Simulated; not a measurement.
# BiSbAu3: a trial structure relaxed

Aim: relax BiSbAu3 from this start, cubic perovskite type (Pm-3m, No. 221), and see where it ends.

Computed with an electronic-structure code (DFT PBE, scalar-relativistic, plane waves, PAW, unless a step's input says otherwise).

## 1. The starting structure

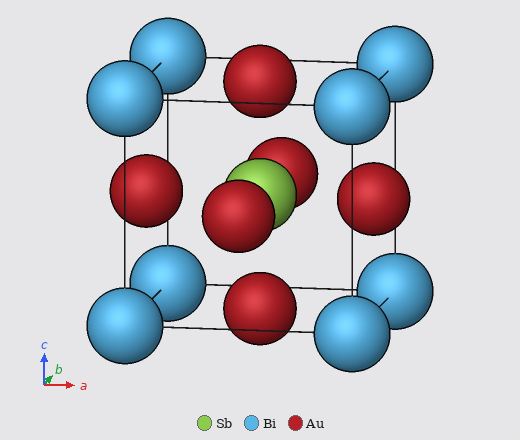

Start, viewed slightly off an axis; antimony green, bismuth blue, gold red. Atoms on the faces are drawn again on the opposite ones.

Structure file:

```
Sb Bi Au
1.0
     4.76139    0.00000    0.00000
     0.00000    4.76139    0.00000
     0.00000    0.00000    4.76139
Sb Bi Au
1 1 3
Direct
  0.50000 0.50000 0.50000
  0.00000 0.00000 0.00000
  0.00000 0.50000 0.50000
  0.50000 0.00000 0.50000
  0.50000 0.50000 0.00000
```

## 2. Quick check of gap, pressure and forces

input.yaml

```yaml
crystal:
  lattice:
    - [4.7613854626, 0.0, 0.0]
    - [0.0, 4.7613854626, 0.0]
    - [0.0, 0.0, 4.7613854626]
  atoms:
    - { symbol: Sb, position: [0.5, 0.5, 0.5] }
    - { symbol: Bi, position: [0.0, 0.0, 0.0] }
    - { symbol: Au, position: [0.0, 0.5, 0.5] }
    - { symbol: Au, position: [0.5, 0.0, 0.5] }
    - { symbol: Au, position: [0.5, 0.5, 0.0] }
basis:
  ecutwfc: 420
kpoints:
  mp_grid: { grid: [4, 4, 4] }
hamiltonian:
  xc: pbe
scf:
  occupations: { method: gaussian, width: 0.1 }
  lower_state_search: "off"
output:
  forces: true
  stress: true
  eigenvalues: true
```

Launch:

```sh
$ dft run input.yaml --threads 1 --pin off --max-ram 2560MiB --backend cpu --events-out ev --progress --plain --runs-dir out
```

Standard output (excerpt; [...] marks lines left out):

```text
Warning: RAYON_NUM_THREADS=1 ignored (pool sized by the plan → 1); use --threads N
[...]
Pseudopotentials: kind: paw
Pseudopotential: Sb, paw, valence charge 15, recommended cutoff 420 eV (normal), Sb.paw
Pseudopotential: Bi, paw, valence charge 15, recommended cutoff 420 eV (normal), Bi.paw
Pseudopotential: Au, paw, valence charge 19, recommended cutoff 420 eV (normal), Au.paw
Functional definition: PBE
[...]
Crystal: 5 atoms, lattice volume = 107.944 Å³
Basis set: ecut = 420 eV, 2103 PW (Γ), exchange–correlation on 64×64×64 points (8 copies of the dense FFT grid, shifted against one another)
Bands: 53, of which v1, the nominal top of the filled ones, is band 44 counted from 1 (43 counted from 0)
Symmetry: 48 space group operations
Space group: Pm-3m (ITA 221), of the structure as read, at distance tolerance 4.8e-5 Å
k-points: 10 of 64
[...]
SCF iter   1: F=—  HF=-58323.771014 eV  |F-HF|=—  |Δ(HF+E_count)|=         —  Δρ=6.93e-3  dr2=1.33e-1  ethr=1.77e-3  ⟨swp⟩=7.9  Hψ=2190  notcnv=0  defer=9
[...]
SCF iter   7: F=-58323.744601 eV  HF=-58323.744601 eV  |F-HF|=6.66e-9  |Δ(HF+E_count)|=   6.01e-8  Δρ=6.79e-6  dr2=8.46e-8  ethr=1.15e-10  ⟨swp⟩=12.1  Hψ=2532  notcnv=0
[...]
SCF converged after 7 iterations
Free energy (F): -58323.744601 eV
[...]
E sigma→0 (E₀):  -58323.726416 eV
Entropy (-TS):   -0.036370 eV (-7.274 meV/atom)
Fermi energy:    16.301986 eV
[...]
--- Forces (eV/Å), atoms counted from 1 ---
  atom   1  Sb     0.00000000    -0.00000000     0.00000000
  atom   2  Bi    -0.00000000     0.00000000     0.00000000
  atom   3  Au     0.00000000    -0.00000000     0.00000000
  atom   4  Au     0.00000000    -0.00000000     0.00000000
  atom   5  Au     0.00000000    -0.00000000    -0.00000000
[...]
--- Stress (GPa, compression-positive) ---
       33.711826       0.000000       0.000000
        0.000000      33.711826       0.000000
        0.000000       0.000000      33.711826
  P = ⅓ Tr σ = 33.7118 GPa (337.118 kbar)
--- Band table (eV; the first three rows and the last of 10) ---
[...]
```

Run time: 6 s. Hardware: 1 thread of AMD EPYC (Zen 3), shared host; peak memory 0.41 GiB.

Read-out: pressure 33.7 GPa, largest force 0.00 eV/Å, gap on this mesh none (metal). With stress or forces this large, a rough relaxation on a coarse mesh goes ahead of the careful one.

## 3. A loose first relaxation

Edit input.yaml of step 2 so:

```diff
@@ -24 +24,6 @@
   eigenvalues: true
+relax:
+  adjacent_minimum: "off"
+  f_tol: 0.04
+  max_steps: 70
+  cell: { stress_tol: 0.4 }
```

Launch:

```sh
$ dft run input.yaml --threads 1 --pin off --max-ram 2560MiB --backend cpu --events-out ev --progress --plain --runs-dir out
```

Standard output:

```text
Warning: RAYON_NUM_THREADS=1 ignored (pool sized by the plan → 1); use --threads N
Engine: dft, x86_64-unknown-linux-gnu
[... 5 set-up lines as earlier in the session ...]
  parameter kappa = 0.804
  parameter beta = 0.06672455060314922
  exchange = pbe_x(kappa = kappa, mu = beta*pi^2/3)
  correlation = pbe_c(beta = beta)
Crystal: 5 atoms, lattice volume = 107.944 Å³
Basis set: ecut = 420 eV, 2103 PW (Γ), exchange–correlation on 64×64×64 points (8 copies of the dense FFT grid, shifted against one another)
Bands: 53, of which v1, the nominal top of the filled ones, is band 44 counted from 1 (43 counted from 0)
[... 2 set-up lines as earlier in the session ...]
k-points: 10 of 64
Non-local potential: Sb, projectors of the file, l = 0: 2, l = 1: 2, l = 2: 2, l = 3: 2
Non-local potential: Bi, projectors of the file, l = 0: 2, l = 1: 2, l = 2: 2, l = 3: 2
Non-local potential: Au, projectors of the file, l = 0: 3, l = 1: 2, l = 2: 2, l = 3: 1
PAW form: soft (Blöchl's): semilocal exchange-correlation on the pseudo side does not see the compensation charge
PAW one-centre angular grid: Sb, 590 points (default); XC on 64 Gauss nodes
PAW one-centre angular grid: Bi, 590 points (default); XC on 64 Gauss nodes
PAW one-centre angular grid: Au, 590 points (default); XC on 64 Gauss nodes
Initial density: superposition of atomic densities (neutral atoms: chi_scale 0, normalization atom), corrected by the library's trained network
Initial wavefunctions: pseudopotential atomic-orbital guess
Functional: x = pbe(κ = 0.804, μ = 0.2195149727645171), c = pbe(β = 0.06672455060314922)
SCF iter   1: F=—  HF=-58323.771014 eV  |F-HF|=—  |Δ(HF+E_count)|=         —  Δρ=6.93e-3  dr2=1.33e-1  ethr=1.77e-3  ⟨swp⟩=7.9  Hψ=2190  notcnv=0  defer=9
preconditioner: auto → Kerker (q_TF=auto, 2.632 Å⁻¹)  [metal: Δε(μ)=0.017 eV  Ē_g=13.299 eV  σ=0.100 eV  W_gap=0.10  n_scr=26 (ndim 8)  ℏωp=26.0 eV  f_vac=0.000  D(μ)=6.02/eV (n_scr^D=56)]
SCF iter   2: F=—  HF=-58323.751416 eV  |F-HF|=—  |Δ(HF+E_count)|=   1.96e-2  Δρ=3.42e-3  dr2=3.08e-2  ethr=1.53e-4  ⟨swp⟩=1.0  Hψ=610  notcnv=0  defer=14
SCF iter   3: F=—  HF=-58323.745065 eV  |F-HF|=—  |Δ(HF+E_count)|=   6.35e-3  Δρ=8.21e-4  dr2=1.18e-3  ethr=3.54e-5  ⟨swp⟩=1.8  Hψ=528  notcnv=0  defer=14
SCF iter   4: F=—  HF=-58323.744739 eV  |F-HF|=—  |Δ(HF+E_count)|=   3.26e-4  Δρ=2.18e-4  dr2=6.95e-5  ethr=1.36e-6  ⟨swp⟩=2.0  Hψ=712  notcnv=0  defer=14
SCF iter   5: F=—  HF=-58323.744601 eV  |F-HF|=—  |Δ(HF+E_count)|=   1.38e-4  Δρ=6.52e-5  dr2=5.05e-6  ethr=7.99e-8  ⟨swp⟩=2.0  Hψ=774  notcnv=0  defer=14
SCF iter   6: F=—  HF=-58323.744601 eV  |F-HF|=—  |Δ(HF+E_count)|=   2.45e-7  Δρ=1.94e-5  dr2=7.02e-7  ethr=5.80e-9  ⟨swp⟩=2.4  Hψ=793  notcnv=0  defer=14
SCF iter   7: F=-58323.744601 eV  HF=-58323.744601 eV  |F-HF|=6.66e-9  |Δ(HF+E_count)|=   6.01e-8  Δρ=6.79e-6  dr2=8.46e-8  ethr=1.15e-10  ⟨swp⟩=12.1  Hψ=2532  notcnv=0
SCF 1 converged in 7 iterations: F = -58323.744601 eV  dr2 = 8.46e-8
relax step   1: F+E_penalty+E_count = -58323.74460097 eV  Δ(F+E_penalty+E_count) = +0.000e0 eV  max|allowed force component| = 7.110e-29 eV/Å  Δτ_max = 0.0000 Å  P = +33.712 GPa  Ω = 107.944 Å³  (7 SCF iters, dr2 threshold 1.00e-7 eV, accepted)
Crystal: 5 atoms, lattice volume = 124.513 Å³
Basis set: ecut = 420 eV, 2469 PW (Γ), exchange–correlation on 64×64×64 points (8 copies of the dense FFT grid, shifted against one another)
Initial density: handed on by an earlier stage of this run
Initial wavefunctions: those handed on with the density
iter 1 solved again at ethr=7.05e-4 eV; its pass at ethr=3.10e-3 eV (dr2=6.13e-1 eV) is discarded
SCF iter   1: F=—  HF=-58326.124894 eV  |F-HF|=—  |Δ(HF+E_count)|=         —  Δρ=1.45e-2  dr2=6.12e-1  ethr=7.05e-4  ⟨swp⟩=1.8  Hψ=2771  notcnv=0
preconditioner: auto → Resta (q_TF=auto, 2.570 Å⁻¹)  ε∞=4.7  [insulator: Δε(μ)=0.204 eV  Ē_g=12.515 eV  σ=0.100 eV  W_gap=0.84  n_scr=32 (ndim 8)  ℏωp=24.2 eV  f_vac=0.001  D(μ)=1.75/eV (n_scr^D=6)  ε∞_Penn≈4.7]
SCF iter   2: F=—  HF=-58325.983058 eV  |F-HF|=—  |Δ(HF+E_count)|=   1.42e-1  Δρ=5.25e-3  dr2=2.69e-2  ethr=7.03e-4  ⟨swp⟩=2.6  Hψ=804  notcnv=0
preconditioner: auto → Kerker (q_TF=auto, 2.570 Å⁻¹)  [metal: Δε(μ)=0.070 eV  Ē_g=12.442 eV  σ=0.100 eV  W_gap=0.34  n_scr=32 (ndim 8)  ℏωp=24.2 eV  f_vac=0.001  D(μ)=4.37/eV (n_scr^D=32)]
SCF iter   3: F=—  HF=-58325.977450 eV  |F-HF|=—  |Δ(HF+E_count)|=   5.61e-3  Δρ=2.53e-3  dr2=6.28e-3  ethr=3.09e-5  ⟨swp⟩=1.8  Hψ=616  notcnv=0
SCF iter   4: F=—  HF=-58325.975843 eV  |F-HF|=—  |Δ(HF+E_count)|=   1.61e-3  Δρ=3.56e-4  dr2=1.86e-4  ethr=7.22e-6  ⟨swp⟩=2.0  Hψ=942  notcnv=0
SCF iter   5: F=—  HF=-58325.975873 eV  |F-HF|=—  |Δ(HF+E_count)|=   3.02e-5  Δρ=8.58e-5  dr2=7.99e-6  ethr=2.14e-7  ⟨swp⟩=2.1  Hψ=756  notcnv=0
SCF iter   6: F=-58325.975876 eV  HF=-58325.975876 eV  |F-HF|=7.56e-8  |Δ(HF+E_count)|=   2.64e-6  Δρ=2.18e-5  dr2=4.82e-7  ethr=5.75e-10  ⟨swp⟩=10.8  Hψ=2707  notcnv=0
SCF 2 converged in 6 iterations: F = -58325.975876 eV  dr2 = 4.82e-7
relax step   2: F+E_penalty+E_count = -58325.97587562 eV  Δ(F+E_penalty+E_count) = -2.231e0 eV  max|allowed force component| = 2.672e-29 eV/Å  Δτ_max = 0.0000 Å  P = +12.082 GPa  Ω = 124.513 Å³  energy of the carried Pulay correction = -7.147e-3 eV  (6 SCF iters, dr2 threshold 5.00e-7 eV, accepted)
Crystal: 5 atoms, lattice volume = 136.157 Å³
Basis set: ecut = 420 eV, 2601 PW (Γ), exchange–correlation on 64×64×64 points (8 copies of the dense FFT grid, shifted against one another)
iter 1 solved again at ethr=2.03e-4 eV; its pass at ethr=3.10e-3 eV (dr2=1.76e-1 eV) is discarded
SCF iter   1: F=—  HF=-58326.560281 eV  |F-HF|=—  |Δ(HF+E_count)|=         —  Δρ=7.85e-3  dr2=1.82e-1  ethr=2.03e-4  ⟨swp⟩=2.1  Hψ=2441  notcnv=0
preconditioner: auto → Resta (q_TF=auto, 2.532 Å⁻¹)  ε∞=4.7  [insulator: Δε(μ)=0.119 eV  Ē_g=12.008 eV  σ=0.100 eV  W_gap=0.58  n_scr=32 (ndim 8)  ℏωp=23.2 eV  f_vac=0.010  D(μ)=2.97/eV (n_scr^D=18)  ε∞_Penn≈4.7]
SCF iter   2: F=—  HF=-58326.517403 eV  |F-HF|=—  |Δ(HF+E_count)|=   4.29e-2  Δρ=2.85e-3  dr2=9.44e-3  ethr=2.03e-4  ⟨swp⟩=2.0  Hψ=788  notcnv=0
preconditioner: auto → Kerker (q_TF=auto, 2.532 Å⁻¹)  [metal: Δε(μ)=0.022 eV  Ē_g=8.323 eV  σ=0.100 eV  W_gap=0.12  n_scr=32 (ndim 8)  ℏωp=20.9 eV  f_vac=0.010  D(μ)=4.06/eV (n_scr^D=26)]
SCF iter   3: F=—  HF=-58326.515659 eV  |F-HF|=—  |Δ(HF+E_count)|=   1.74e-3  Δρ=1.45e-3  dr2=2.76e-3  ethr=1.09e-5  ⟨swp⟩=1.6  Hψ=586  notcnv=0
SCF iter   4: F=—  HF=-58326.514953 eV  |F-HF|=—  |Δ(HF+E_count)|=   7.07e-4  Δρ=1.56e-4  dr2=5.25e-5  ethr=3.18e-6  ⟨swp⟩=2.1  Hψ=950  notcnv=0
SCF iter   5: F=—  HF=-58326.515361 eV  |F-HF|=—  |Δ(HF+E_count)|=   4.08e-4  Δρ=4.66e-5  dr2=2.04e-6  ethr=6.03e-8  ⟨swp⟩=2.0  Hψ=736  notcnv=0
SCF iter   6: F=-58326.515362 eV  HF=-58326.515362 eV  |F-HF|=1.67e-7  |Δ(HF+E_count)|=   1.04e-6  Δρ=1.65e-5  dr2=3.31e-7  ethr=5.75e-10  ⟨swp⟩=9.6  Hψ=2529  notcnv=0
SCF 3 converged in 6 iterations: F = -58326.515362 eV  dr2 = 3.31e-7
relax step   3: F+E_penalty+E_count = -58326.51536202 eV  Δ(F+E_penalty+E_count) = -5.395e-1 eV  max|allowed force component| = 1.620e-29 eV/Å  Δτ_max = 0.0000 Å  P = +3.529 GPa  Ω = 136.157 Å³  energy of the carried Pulay correction = -1.159e-2 eV  (6 SCF iters, dr2 threshold 5.00e-7 eV, accepted)
[... 11 lines left out ...]
relax step   4: F+E_penalty+E_count = -58326.58377257 eV  Δ(F+E_penalty+E_count) = -6.841e-2 eV  max|allowed force component| = 8.709e-29 eV/Å  Δτ_max = 0.0000 Å  P = +0.503 GPa  Ω = 141.903 Å³  energy of the carried Pulay correction = -1.364e-2 eV  (6 SCF iters, dr2 threshold 5.00e-7 eV, accepted)
[... 10 lines left out ...]
relax step   5: F+E_penalty+E_count = -58326.58509564 eV  Δ(F+E_penalty+E_count) = -1.323e-3 eV  max|allowed force component| = 2.535e-29 eV/Å  Δτ_max = 0.0000 Å  P = +0.034 GPa  Ω = 142.906 Å³  energy of the carried Pulay correction = -1.399e-2 eV  (5 SCF iters, dr2 threshold 5.00e-7 eV, accepted)
[... 12 lines left out ...]
relax step   6: F+E_penalty+E_count = -58326.61216237 eV  Δ(F+E_penalty+E_count) = -2.707e-2 eV  max|allowed force component| = 1.662e-29 eV/Å  Δτ_max = 0.0000 Å  P = +0.415 GPa  Ω = 142.906 Å³  stress off target by 4.15e-1 GPa  SCF on the basis re-selected at this cell (its energy is not comparable with the rows above)  (7 SCF iters)
[... 10 lines left out ...]
relax step   7: F+E_penalty+E_count = -58326.61321262 eV  Δ(F+E_penalty+E_count) = -1.050e-3 eV  max|allowed force component| = 1.125e-29 eV/Å  Δτ_max = 0.0000 Å  P = +0.052 GPa  Ω = 143.800 Å³  energy of the carried Pulay correction = -2.453e-4 eV  (5 SCF iters, dr2 threshold 4.30e-7 eV, accepted)
iter 1 solved again at ethr=1.46e-7 eV; its pass at ethr=3.10e-3 eV (dr2=1.27e-4 eV) is discarded
SCF iter   1: F=—  HF=-58326.613215 eV  |F-HF|=—  |Δ(HF+E_count)|=         —  Δρ=1.31e-4  dr2=7.85e-7  ethr=1.46e-7  ⟨swp⟩=3.2  Hψ=3466  notcnv=0
preconditioner: auto → LDOS  [metal: Δε(μ)=0.055 eV  Ē_g=7.998 eV  σ=0.100 eV  W_gap=0.29  n_scr=32 (ndim 8)  ℏωp=20.3 eV  f_vac=0.015  D(μ)=4.39/eV (n_scr^D=26)  β→1.0]
SCF iter   2: F=—  HF=-58326.613468 eV  |F-HF|=—  |Δ(HF+E_count)|=   2.54e-4  Δρ=4.65e-6  dr2=4.95e-8  ethr=9.02e-10  ⟨swp⟩=2.0  Hψ=870  notcnv=0
SCF iter   3: F=—  HF=-58326.613468 eV  |F-HF|=—  |Δ(HF+E_count)|=   9.26e-9  Δρ=3.07e-6  dr2=1.54e-8  ethr=3.68e-12  ⟨swp⟩=10.3  Hψ=2937  notcnv=0
SCF iter   4: F=-58326.613468 eV  HF=-58326.613468 eV  |F-HF|=1.50e-9  |Δ(HF+E_count)|=   2.81e-9  Δρ=9.20e-7  dr2=3.07e-9  ethr=3.68e-12  ⟨swp⟩=3.5  Hψ=2057  notcnv=0
SCF 8 converged in 4 iterations: F = -58326.613468 eV  dr2 = 3.07e-9
relax step   8: F+E_penalty+E_count = -58326.61346834 eV  Δ(F+E_penalty+E_count) = -2.557e-4 eV  max|allowed force component| = 1.914e-29 eV/Å  Δτ_max = 0.0000 Å  P = +0.050 GPa  Ω = 143.800 Å³  stress off target by 5.00e-2 GPa  SCF on the basis re-selected at this cell (its energy is not comparable with the rows above)  (4 SCF iters)
basis re-selected at this cell: Δ(F+E_penalty+E_count) = -2.557e-4 eV, ΔP = -0.002 GPa vs the last step (what re-selecting the basis moved, of the pressure what is left beyond the Pulay correction that the steps carried, after the strain that the cell walked since its last selection, with what the two solves' SCF thresholds leave and, on support functions, any second-order correction that the steps lacked; it is no measure of the basis error at this ecutwfc). This SCF's stress stands 5.00e-2 GPa from its target on what of the cell is left free (relax.cell.stress_tol is 4.00e-1 GPa) and its largest allowed force component is 1.91e-29 eV/Å (relax.f_tol is 4.00e-2 eV/Å): within both
SCF converged after 4 iterations
Free energy (F): -58326.613468 eV
Harris-Foulkes:  -58326.613468 eV  (|F-HF|=1.50e-9)
Internal energy: -58326.591501 eV  (E = F + TS)
E sigma→0 (E₀):  -58326.602485 eV
Entropy (-TS):   -0.021967 eV (-4.393 meV/atom)
Fermi energy:    10.655285 eV
--- Per-component energies (eV) ---
  E_band       = -1409.457398
  E_kinetic    = 2323.179587
  E_local      = -11378.129379  (includes V_loc(G=0)·N_el)
  E_nonlocal   = 1145.529068
  E_hartree    = 4717.442136
  E_xc         = -971.025770
  E_vxc        = -1062.013079  (∫ρ·V_xc dr)
  E_paw        = -44361.904390  (= ΣΔE_a)
  E_vpaw       = -1872.911664  (= ΣTr[D̂ρ^β])
  E_aug_tail   = 0.003844  (compensation charges beyond the density's cutoff)
  E_ewald      = -9801.686596
  E_smearing   = -0.021967  (= −TS)
  E_closure    = 0.000000  (closes the sum)
  Σ components = -58326.613468   (vs F -58326.613468, Δ=0.00e0)
--- Forces (eV/Å), atoms counted from 1 ---
  atom   1  Sb     0.00000000     0.00000000     0.00000000
  atom   2  Bi    -0.00000000     0.00000000     0.00000000
  atom   3  Au    -0.00000000     0.00000000    -0.00000000
  atom   4  Au    -0.00000000    -0.00000000     0.00000000
  atom   5  Au    -0.00000000    -0.00000000     0.00000000
  max |Σ_I F_I| component: 1.85e-29 eV/Å
--- Stress (GPa, compression-positive) ---
        0.050003      -0.000000       0.000000
       -0.000000       0.050003       0.000000
        0.000000       0.000000       0.050003
  P = ⅓ Tr σ = 0.0500 GPa (0.500 kbar)
--- Band table (eV; the first three rows and the last of 10) ---
  k-point 0: bands = ["-94.2273", "-94.2271", "-94.2271", "-45.8841", "-45.8841", "-45.8841", "-45.5779", "-45.5779", "-45.5779", "-45.5773", "-45.5773", "-45.5773", "-18.2361", "-18.2361", "-18.1684", "-18.1684", "-18.1684", "-12.8326", "-12.8326", "-12.8306", "-12.8306", "-12.8306", "-0.7473", "0.1462", "6.4348", "6.4348", "6.4348", "6.9281", "6.9281", "7.0268", "7.0268", "7.3151", "7.5308", "7.5308", "7.5308", "7.7387", "7.7387", "7.7387", "8.0086", "8.0643", "8.0643", "8.0643", "10.4275", "10.4275", "10.7146", "10.7146", "10.7146", "12.8315", "16.5543", "16.5543", "16.5543", "18.6525", "18.6525"]
  k-point 1: bands = ["-94.2273", "-94.2271", "-94.2271", "-45.8846", "-45.8841", "-45.8841", "-45.5779", "-45.5778", "-45.5778", "-45.5774", "-45.5774", "-45.5773", "-18.2361", "-18.2282", "-18.1684", "-18.1679", "-18.1679", "-12.8325", "-12.8320", "-12.8307", "-12.8307", "-12.8306", "-0.5128", "0.1426", "5.6708", "6.4364", "6.4364", "6.4593", "6.7197", "6.9321", "7.0868", "7.0868", "7.1761", "7.2539", "7.4950", "7.4950", "7.4991", "7.7388", "7.9106", "8.0232", "8.9476", "8.9476", "10.3598", "10.4355", "10.7895", "10.7895", "12.1266", "14.4844", "15.2895", "15.9824", "15.9824", "17.5750", "17.6687"]
  k-point 2: bands = ["-94.2272", "-94.2272", "-94.2271", "-45.8851", "-45.8841", "-45.8841", "-45.5779", "-45.5776", "-45.5776", "-45.5776", "-45.5776", "-45.5773", "-18.2361", "-18.2204", "-18.1684", "-18.1673", "-18.1673", "-12.8325", "-12.8315", "-12.8308", "-12.8308", "-12.8306", "-0.0877", "-0.0228", "4.7801", "6.3508", "6.4512", "6.4512", "6.4854", "6.7965", "6.7965", "6.9358", "7.4117", "7.4167", "7.4219", "7.4219", "7.4658", "7.7283", "7.7390", "7.8602", "9.6705", "9.6705", "10.2025", "10.4459", "10.6620", "10.6620", "13.7599", "14.5735", "15.9665", "15.9665", "16.4303", "16.5584", "16.5584"]
  k-point 9: bands = ["-94.2272", "-94.2272", "-94.2272", "-45.8901", "-45.8826", "-45.8826", "-45.5799", "-45.5799", "-45.5799", "-45.5754", "-45.5754", "-45.5754", "-18.2124", "-18.2124", "-18.1662", "-18.1662", "-18.1662", "-12.8312", "-12.8312", "-12.8312", "-12.8309", "-12.8309", "0.0234", "1.2387", "4.3357", "4.3357", "4.3357", "6.8878", "6.8878", "6.8878", "7.0366", "7.0366", "7.0366", "7.3573", "7.6730", "7.6730", "7.8528", "7.8528", "7.8528", "8.6655", "8.6655", "8.6655", "8.9594", "8.9594", "8.9594", "15.8452", "15.8452", "15.8452", "18.0633", "18.1245", "18.1245", "18.1245", "18.2915"]
--- Relaxed structure (6 steps of the walk, 6 accepted, 2 SCFs on fresh bases) ---
  F+E_penalty+E_count = -58326.61346834 eV   max|allowed force component| = 1.914e-29 eV/Å   (the final SCF, on the basis selected at the relaxed cell)
  cell:  # Å, volume = 143.8004 Å³
    - [5.239060220574522, -6.0345491458973166e-33, -3.59506922952284e-33]
    - [-8.088874419910369e-33, 5.2390602205745225, 0.0]
    - [-2.9530925813937618e-33, 0.0, 5.2390602205745225]
  atoms:
    - { symbol: Sb, position: [0.5, 0.5, 0.5] }
    - { symbol: Bi, position: [-2.9736290976059225e-35, -6.004139518118197e-37, 1.4272998325205929e-36] }
    - { symbol: Au, position: [1.4030726029139664e-35, 0.5, 0.5] }
    - { symbol: Au, position: [0.5, -1.33776441890231e-36, 0.5] }
    - { symbol: Au, position: [0.5, 0.5, -2.3173871821799368e-37] }
```

Wall time 51 s (1 thread of AMD EPYC (Zen 3), shared host); peak memory 0.46 GiB.

The steps of the relaxation:

```csv
step,E - E(step 1) (eV/cell),largest force component (eV/Å),pressure (GPa),volume (Å³)
1,0.0000,0.0000,33.71,107.94
2,-2.2313,0.0000,12.08,124.51
3,-2.7708,0.0000,3.53,136.16
4,-2.8392,0.0000,0.50,141.90
5,-2.8405,0.0000,0.03,142.91
6,-2.8676,0.0000,0.41,142.91
7,-2.8686,0.0000,0.05,143.80
8,-2.8689,0.0000,0.05,143.80
```

Step 1 is the start. Steps 6, 8 each repeat the geometry before them on a plane-wave basis chosen anew, so the energy can jump there without any move.

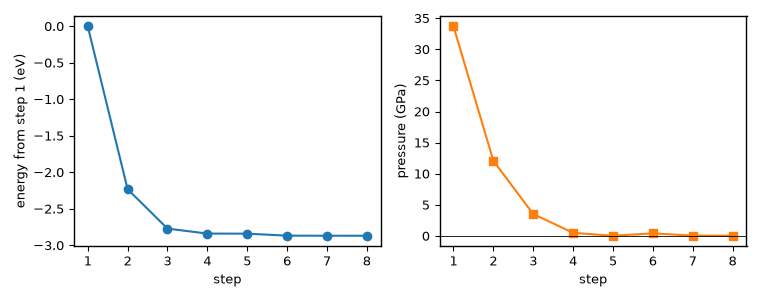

Energy and pressure along the relaxation.

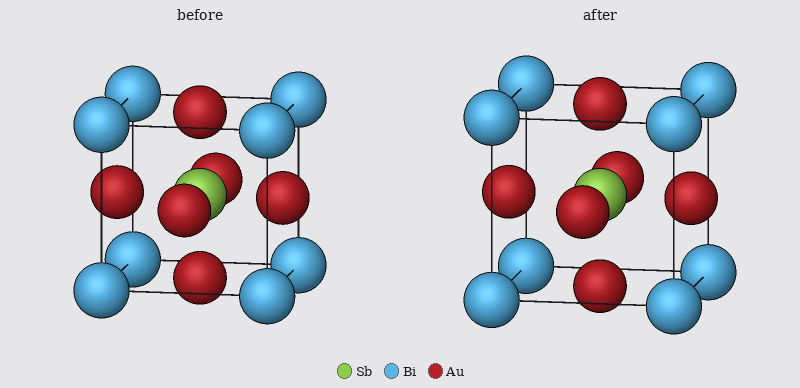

The structure before (left) and after (right) the relaxation, drawn at the same scale.

|  | before | after | change |
| --- | --- | --- | --- |
| a (Å) | 4.761 | 5.239 | +10.0 % |
| b (Å) | 4.761 | 5.239 | +10.0 % |
| c (Å) | 4.761 | 5.239 | +10.0 % |
| volume (Å³/atom) | 21.59 | 28.76 | +33.2 % |
| shortest distance (Å) | 2.381 | 2.620 | +10.0 % |
| space group (0.01 Å) | Pm-3m | Pm-3m | same |

Forces and stress were held to the start's 48 operations: a distortion of lower symmetry was not tested.

[end of part 1 of 2]
